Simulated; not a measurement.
Nudged elastic band of GaH₃Cl₂O

GaH₃Cl₂O, computed with RKS PBE/def2-SVP.

It belongs to a series of runs on one base structure; here: band between the two ends. Figures and captions count atoms from 1; the log counts them from 0 in places.

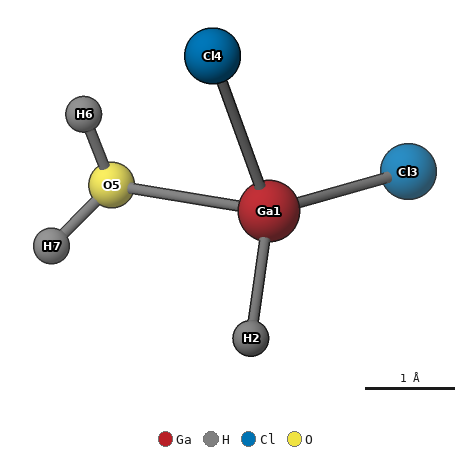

*The starting structure (ball-and-stick view, seen at a tilt; atoms are numbered from 1 in the order of the input). Sticks mark near contacts.*

**Key numbers**

```json
{"quantity": "outcome", "value": "converged"}
{"quantity": "highest image above the start", "value": "1.235 eV"}
{"quantity": "highest image above the end", "value": "0.693 eV"}
{"quantity": "hardware", "value": "2 threads of Arm Neoverse N1, 24 GiB of memory available, shared host"}
{"quantity": "wall time", "value": "3.3 min (CPU time 6.3 min)"}
{"quantity": "peak memory", "value": "0.15 GiB"}
```

**Notes**

Whether the highest image is a saddle point, and of what order, was not checked.

**Input**
```yaml
crystal:
  periodic: [false, false, false]
  atoms:
    - { symbol: Ga, position_ang: [0.119194, 0.088425, 0.161531] }
    - { symbol: H, position_ang: [0.044911, 0.804536, 1.552066] }
    - { symbol: Cl, position_ang: [1.856979, 0.257763, -1.126101] }
    - { symbol: Cl, position_ang: [-1.762852, -0.328791, -0.93226] }
    - { symbol: O, position_ang: [0.147014, -1.990909, 0.696805] }
    - { symbol: H, position_ang: [-0.673378, -2.235068, 0.20472] }
    - { symbol: H, position_ang: [-0.059467, -2.143757, 1.640838] }
basis:
  gaussian: { orbitals: def2-SVP }
hamiltonian:
  xc: pbe
neb:
  order_check: false
  images: 7
  f_tol: 0.03
  max_iterations: 60
  spring: 20.0
  final_atoms:
    - { symbol: Ga, position_ang: [0.0659421, -0.6832789, -0.5085681] }
    - { symbol: H, position_ang: [-0.02528851, 0.22337751, 2.14451748] }
    - { symbol: Cl, position_ang: [1.85515806, 0.41215112, -0.92192968] }
    - { symbol: Cl, position_ang: [-1.85975226, 0.16804714, -0.95939118] }
    - { symbol: O, position_ang: [0.21942849, -2.35729646, 0.11253668] }
    - { symbol: H, position_ang: [-0.65999053, -2.76996857, 0.21642175] }
    - { symbol: H, position_ang: [0.07690366, -0.54083285, 2.11401205] }
  initial_path:
    images:
      - { positions_ang: [[0.119194, 0.088425, 0.161531], [0.044911, 0.804536, 1.552066], [1.856979, 0.257763, -1.126101], [-1.762852, -0.328791, -0.93226], [0.147014, -1.990909, 0.696805], [-0.673378, -2.235068, 0.20472], [-0.059467, -2.143757, 1.640838]] }
      - { positions_ang: [[0.08319987, 0.06728232, 0.12292786], [0.035185, 0.59983026, 1.64574596], [1.86678584, 0.2090771, -1.13040755], [-1.81756213, -0.25512976, -0.96970697], [0.14087795, -1.98842508, 0.68388221], [-0.60981321, -2.31960845, 0.16153917], [-0.02627232, -1.86082739, 1.68361833]] }
      - { positions_ang: [[0.04720574, 0.04613964, 0.08432472], [0.025459, 0.39512453, 1.73942592], [1.87659268, 0.1603912, -1.13471411], [-1.87227226, -0.18146853, -1.00715393], [0.1347419, -1.98594116, 0.67095941], [-0.54624841, -2.4041489, 0.11835834], [0.00692235, -1.57789778, 1.72639866]] }
      - { positions_ang: [[0.01121161, 0.02499697, 0.04572158], [0.015733, 0.19041879, 1.83310587], [1.88639953, 0.1117053, -1.13902066], [-1.9269824, -0.10780729, -1.0446009], [0.12860585, -1.98345724, 0.65803662], [-0.48268362, -2.48868935, 0.07517751], [0.04011703, -1.29496817, 1.76917898]] }
      - { positions_ang: [[-0.02478252, 0.00385429, 0.00711844], [0.006007, -0.01428695, 1.92678583], [1.89620637, 0.0630194, -1.14332721], [-1.98169253, -0.03414605, -1.08204787], [0.1224698, -1.98097332, 0.64511383], [-0.41911883, -2.5732298, 0.03199667], [0.07331171, -1.01203856, 1.81195931]] }
      - { positions_ang: [[-0.00210137, -0.16792901, -0.1218032], [-0.00181688, 0.04512917, 1.98121874], [1.88594429, 0.15030233, -1.08797783], [-1.95120746, 0.01640225, -1.0513837], [0.14670948, -2.07505411, 0.51196954], [-0.47933675, -2.62241449, 0.07810294], [0.0742097, -0.89423714, 1.8874725]] }
      - { positions_ang: [[0.02057979, -0.3397123, -0.25072483], [-0.00964076, 0.10454528, 2.03565166], [1.87568221, 0.23758526, -1.03262845], [-1.9207224, 0.06695055, -1.02071952], [0.17094915, -2.16913489, 0.37882525], [-0.53955468, -2.67159918, 0.12420921], [0.07510768, -0.77643571, 1.96298568]] }
      - { positions_ang: [[0.04326094, -0.5114956, -0.37964646], [-0.01746463, 0.16396139, 2.09008457], [1.86542013, 0.32486819, -0.97727907], [-1.89023733, 0.11749884, -0.99005535], [0.19518882, -2.26321568, 0.24568096], [-0.5997726, -2.72078387, 0.17031548], [0.07600567, -0.65863428, 2.03849886]] }
      - { positions_ang: [[0.0659421, -0.6832789, -0.5085681], [-0.02528851, 0.22337751, 2.14451748], [1.85515806, 0.41215112, -0.92192968], [-1.85975226, 0.16804714, -0.95939118], [0.21942849, -2.35729646, 0.11253668], [-0.65999053, -2.76996857, 0.21642175], [0.07690366, -0.54083285, 2.11401205]] }
```

Run as:
```bash
dft run input.yaml --threads 2 --pin off --max-ram 3072MiB --backend cpu --events-out ev --progress --plain --runs-dir out
```

**Output**
```
Engine: dft, aarch64-unknown-linux-gnu
Functional definition: PBE
  parameter kappa = 0.804
  parameter beta = 0.06672455060314922
  exchange = pbe_x(kappa = kappa, mu = beta*pi^2/3)
  correlation = pbe_c(beta = beta)
1062 factors; their error is unknown
mean field evaluation 1: about -79481.2207 eV, gradient 5.5e1 eV
mean field evaluation 2: about -79467.6712 eV, gradient 1.0e2 eV
mean field evaluation 4: about -79486.0976 eV, gradient 5.0e0 eV
mean field evaluation 8: about -79486.1357 eV, gradient 2.4e-1 eV
mean field evaluation 16: about -79486.0833 eV, gradient 5.9e-5 eV
mean field -79486.08326270 eV, -2921.0596823021 hartree, gradient 5.9e-5 eV, S^2 0.000000; 0 other end points of the search recorded, 0 dependent functions left out
the calculation of the forces begins
reference -79486.08329961 eV, -2921.0596836585 hartree; 38, 38 occupied and 59, 59 virtual orbitals, 1062 factors
1062 factors; their error is unknown
mean field evaluation 32: about -79485.5417 eV, gradient 1.1e-3 eV
mean field -79485.54165840 eV, -2921.0397787110 hartree, gradient 5.4e-5 eV, S^2 0.000000; 0 other end points of the search recorded, 0 dependent functions left out
[... from here on the field's lines of each further geometry are left out, up to the last ...]
NEB iter   1: max|band force component| = 4.498e0 eV/Å  barrier→ = 2.3054 eV  barrier← = 1.7638 eV  Δτ_max = 0.2000 Å  (244 SCF iters)
NEB iter   2: max|band force component| = 2.585e0 eV/Å  barrier→ = 1.5605 eV  barrier← = 1.0189 eV  Δτ_max = 0.2000 Å  (221 SCF iters)
NEB iter   3: max|band force component| = 2.272e0 eV/Å  barrier→ = 1.2937 eV  barrier← = 0.7521 eV  Δτ_max = 0.1851 Å  (199 SCF iters)
NEB iter   4: max|band force component| = 9.747e-1 eV/Å  barrier→ = 1.1638 eV  barrier← = 0.6222 eV  Δτ_max = 0.0783 Å  (198 SCF iters)
NEB iter   5: max|band force component| = 5.817e-1 eV/Å  barrier→ = 1.1548 eV  barrier← = 0.6132 eV  CI = image 5  Δτ_max = 0.1624 Å  (189 SCF iters)
NEB iter   6: max|band force component| = 1.073e0 eV/Å  barrier→ = 1.2749 eV  barrier← = 0.7333 eV  CI = image 5  Δτ_max = 0.0772 Å  (199 SCF iters)
NEB iter   7: max|band force component| = 2.951e-1 eV/Å  barrier→ = 1.2365 eV  barrier← = 0.6949 eV  CI = image 5  Δτ_max = 0.0210 Å  (184 SCF iters)
NEB iter   8: max|band force component| = 6.812e-2 eV/Å  barrier→ = 1.2356 eV  barrier← = 0.6940 eV  CI = image 5  Δτ_max = 0.0178 Å  (192 SCF iters)
NEB iter   9: max|band force component| = 5.190e-2 eV/Å  barrier→ = 1.2353 eV  barrier← = 0.6937 eV  CI = image 5  Δτ_max = 0.0075 Å  (189 SCF iters)
the calculation of the forces begins
reference -79485.50208369 eV, -2921.0383243670 hartree; 38, 38 occupied and 59, 59 virtual orbitals, 1062 factors
1062 factors; their error is unknown
mean field evaluation 704: about -79484.8482 eV, gradient 1.1e-1 eV
mean field -79484.84821380 eV, -2921.0142950921 hartree, gradient 6.6e-6 eV, S^2 0.000000; 1 other end points of the search recorded, 0 dependent functions left out
the calculation of the forces begins
reference -79484.84825045 eV, -2921.0142964390 hartree; 38, 38 occupied and 59, 59 virtual orbitals, 1062 factors
NEB iter  10: max|band force component| = 2.549e-2 eV/Å  barrier→ = 1.2350 eV  barrier← = 0.6934 eV  CI = image 5  Δτ_max = 0.0000 Å  (376 SCF iters)
```

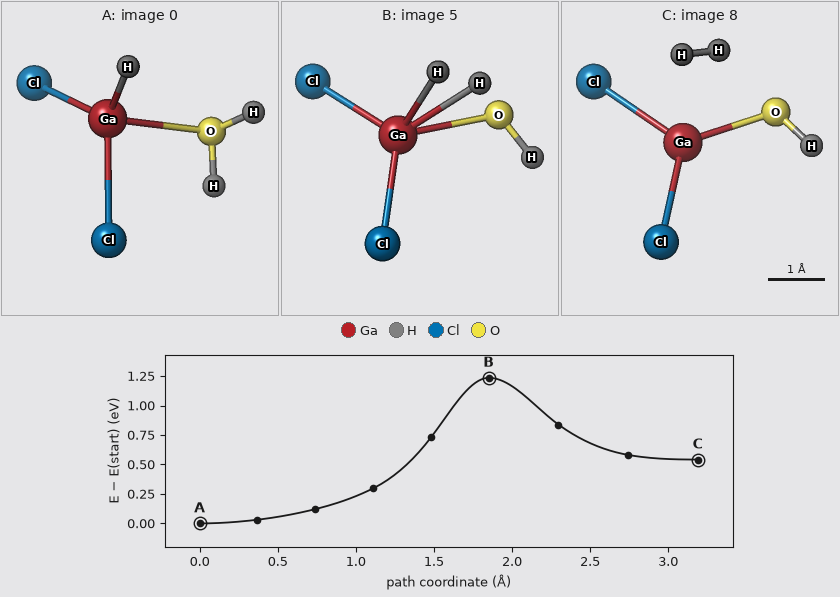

*Images of the last band (counted from 0; ball-and-stick, seen at a tilt) above the energy along the path; the line is a cubic interpolation that uses the forces.*

The highest image is number 5, 1.235 eV above the start and 0.693 eV above the end (the climbing image); the end lies 0.542 eV above the start. The path is 3.19 Å long. The band converged in 10 iterations.

```
Total energy: -79484.84825045 eV, -2921.0142964390 hartree
Atom 0 at     0.059917    -0.304879    -0.151277 Å, force     0.007186    -0.005951     0.003905 eV/Å
Atom 1 at     0.020735    -0.082559     1.669792 Å, force    -0.000975     0.000365     0.002381 eV/Å
Atom 2 at     1.880357     0.460906    -0.995715 Å, force     0.000300    -0.000303     0.000184 eV/Å
Atom 3 at    -1.870886     0.151255    -0.998582 Å, force    -0.000421     0.000080    -0.001069 eV/Å
Atom 4 at     0.175561    -2.071267     0.638005 Å, force    -0.017243     0.019540    -0.013394 eV/Å
Atom 5 at    -0.613875    -2.633206     0.494743 Å, force     0.008421    -0.010259     0.008924 eV/Å
Atom 6 at     0.020593    -1.068051     1.540633 Å, force     0.002733    -0.003471    -0.000932 eV/Å
Dipole moment:    -0.241699    -0.329715     0.280663 e Å
this run last wrote the band of iteration 10 to [file]
```

**The last band as extended XYZ (Å, eV, eV/Å)**
```
7
Properties=species:S:1:pos:R:3:forces:R:3 image=0 energy=-79486.08326
Ga    0.1192    0.0884    0.1615   -0.0025  -0.0026  -0.0004
H     0.0449    0.8045    1.5521    0.0000  -0.0004   0.0005
Cl    1.8570    0.2578   -1.1261    0.0012   0.0008  -0.0010
Cl   -1.7629   -0.3288   -0.9323    0.0001   0.0015   0.0006
O     0.1470   -1.9909    0.6968    0.0177   0.0035   0.0018
H    -0.6734   -2.2351    0.2047   -0.0119  -0.0036  -0.0045
H    -0.0595   -2.1438    1.6408   -0.0047   0.0010   0.0030
7
Properties=species:S:1:pos:R:3:forces:R:3 image=1 energy=-79486.05196
Ga    0.0857    0.0726    0.1061    0.0059   0.0140   0.0241
H     0.0307    0.6391    1.5680    0.0048   0.0857  -0.0005
Cl    1.8583    0.2999   -1.1261   -0.0041  -0.0205  -0.0045
Cl   -1.7848   -0.1615   -1.0229    0.0103  -0.0597   0.0236
O     0.1453   -1.9993    0.6944   -0.0030   0.0113   0.0001
H    -0.6660   -2.4021    0.3155   -0.0072   0.0546  -0.0527
H     0.0034   -1.9965    1.6627   -0.0067  -0.0855   0.0098
7
Properties=species:S:1:pos:R:3:forces:R:3 image=2 energy=-79485.96205
Ga    0.0640    0.0420    0.0504    0.0014   0.0539   0.0536
H     0.0207    0.4417    1.5728    0.0076   0.1952   0.0060
Cl    1.8624    0.3548   -1.1210   -0.0191  -0.0398  -0.0280
Cl   -1.8129   -0.0266   -1.0684    0.0259  -0.0748   0.0024
O     0.1576   -2.0253    0.6918   -0.0187   0.0258  -0.0118
H    -0.6426   -2.5297    0.4349   -0.0092   0.0510  -0.0961
H     0.0233   -1.8047    1.6371    0.0121  -0.2113   0.0739
7
Properties=species:S:1:pos:R:3:forces:R:3 image=3 energy=-79485.78610
Ga    0.0578   -0.0163   -0.0052   -0.0024   0.2480   0.1412
H     0.0163    0.2266    1.5689    0.0019   0.3485  -0.0381
Cl    1.8780    0.4046   -1.0937   -0.0176  -0.0469  -0.0880
Cl   -1.8439    0.0573   -1.0632    0.0450  -0.0873  -0.0530
O     0.1772   -2.0541    0.7011   -0.0096  -0.0172  -0.0434
H    -0.6283   -2.5868    0.5365   -0.0231   0.0264  -0.0477
H     0.0152   -1.5791    1.5532    0.0057  -0.4715   0.1290
7
Properties=species:S:1:pos:R:3:forces:R:3 image=4 energy=-79485.35439
Ga    0.0575   -0.1482   -0.0745    0.0028   0.7962   0.4336
H     0.0199    0.0315    1.5932   -0.0180   0.5358  -0.3504
Cl    1.8860    0.4378   -1.0447    0.0522  -0.0569  -0.1670
Cl   -1.8712    0.1144   -1.0247    0.0104  -0.1199  -0.1168
O     0.1806   -2.0489    0.7140    0.0049   0.1131   0.3218
H    -0.6147   -2.6028    0.5554   -0.0054   0.1370   0.2242
H     0.0143   -1.3316    1.4790   -0.0469  -1.4052  -0.3455
7
Properties=species:S:1:pos:R:3:forces:R:3 image=5 energy=-79484.84821
Ga    0.0599   -0.3049   -0.1513    0.0072  -0.0060   0.0039
H     0.0207   -0.0826    1.6698   -0.0010   0.0004   0.0024
Cl    1.8804    0.4609   -0.9957    0.0003  -0.0003   0.0002
Cl   -1.8709    0.1513   -0.9986   -0.0004   0.0001  -0.0011
O     0.1756   -2.0713    0.6380   -0.0172   0.0195  -0.0134
H    -0.6139   -2.6332    0.4947    0.0084  -0.0103   0.0089
H     0.0206   -1.0681    1.5406    0.0027  -0.0035  -0.0009
7
Properties=species:S:1:pos:R:3:forces:R:3 image=6 energy=-79485.24464
Ga    0.0624   -0.4953   -0.2815    0.0060  -0.4331  -0.2974
H     0.0118   -0.0483    1.8054   -0.0130   0.1056   0.2871
Cl    1.8604    0.4766   -0.9340   -0.0537   0.0125   0.1039
Cl   -1.8632    0.1863   -0.9702    0.0084   0.0457   0.0519
O     0.2059   -2.1660    0.4588    0.0598  -0.1925  -0.3838
H    -0.6376   -2.6553    0.4255   -0.0406  -0.0537  -0.1085
H     0.0328   -0.8458    1.6936    0.0331   0.5155   0.3468
7
Properties=species:S:1:pos:R:3:forces:R:3 image=7 energy=-79485.50205
Ga    0.0657   -0.6185   -0.4190    0.0029  -0.0696  -0.0758
H    -0.0042    0.0772    1.9724   -0.0085   0.0743   0.0891
Cl    1.8504    0.4629   -0.8985   -0.0069  -0.0088   0.0159
Cl   -1.8585    0.1910   -0.9527    0.0013  -0.0020   0.0088
O     0.2233   -2.2787    0.2561    0.0048  -0.0570  -0.1108
H    -0.6557   -2.6915    0.3597   -0.0052  -0.0236  -0.0301
H     0.0514   -0.6903    1.8796    0.0116   0.0867   0.1029
7
Properties=species:S:1:pos:R:3:forces:R:3 image=8 energy=-79485.54166
Ga    0.0659   -0.6833   -0.5086   -0.0143  -0.0287   0.0125
H    -0.0253    0.2234    2.1445    0.0033  -0.0250  -0.0065
Cl    1.8552    0.4122   -0.9219    0.0144   0.0069  -0.0041
Cl   -1.8598    0.1680   -0.9594   -0.0022   0.0013  -0.0011
O     0.2194   -2.3573    0.1125   -0.0056   0.0165  -0.0041
H    -0.6600   -2.7700    0.2164    0.0076   0.0068  -0.0036
H     0.0769   -0.5408    2.1140   -0.0032   0.0223   0.0069
```
